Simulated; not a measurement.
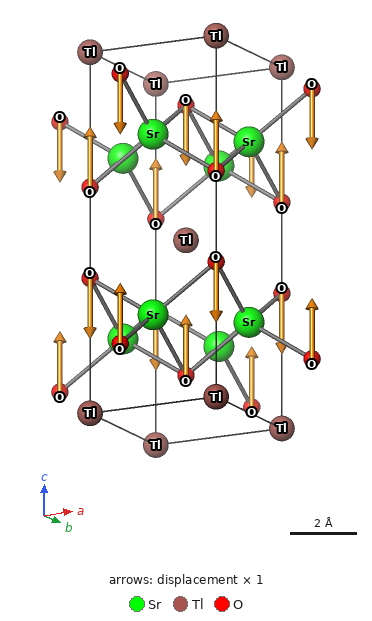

This is a relaxation of solid Sr₂TlO₂ (built on the ThCr2Si2 type) (coarse preliminary run). The starting structure is drawn; orange arrows show the displacements (the part carried along by the change of the cell is left out), at their true length.

The picture is a ball-and-stick view of the conventional cell (2 times the calculation's cell), seen from a free direction. Lengths and directions refer to the drawn axes.

Case: ThCr2Si2 type (I4/mmm, No. 139).

The calculation used an electronic-structure code, DFT PBE, scalar-relativistic, plane waves, PAW. (plane-wave cutoff 420 eV; k-point mesh 6 × 6 × 6; occupations gaussian; smearing width 0.1 eV; no spin polarisation; cell and atoms relaxed; force threshold 0.04 eV/Å; at most 70 steps)

Q: Which element moves most?

A: Oxygen: up to 1.93 Å, against 0.00 Å for strontium.

Q: What happened in the run?

A: The largest moves relative to the cell, 1.93 Å, are those of O atoms. Sr and Tl stay in place. Cell: a = b 4.339 → 4.875 Å (+12.4 %), c 11.384 → 12.363 Å (+8.6 %). Volume +37.1 %. Near-neighbour distances that change, for instance: O–Tl 4.258 → 2.697 Å, Sr–Sr 3.068 → 3.447 Å, O–Sr 2.588 → 2.469 Å. Among the angles between lasting bonds that change: Sr–O–Sr 113.9° → 161.7°, O–Sr–O 113.9° → 161.7°, Sr–O–Sr 72.7° → 88.5°. The space group stays I4/mmm (No. 139). Over 11 accepted moves (13 points after the start) the energy falls by 628 meV per atom. Largest force component: 2.4 eV/Å at the start, 0.007 eV/Å at the end. Pressure: 0.82 GPa at the start and 0.31 GPa at the end. The SCF was repeated twice at an unchanged geometry on a basis and grid sized afresh for the cell, which shifted the energy by 38.1 meV per atom at most. The run took 91 s on 1 thread of Arm Neoverse V1 (shared host), peak memory 0.43 GiB.
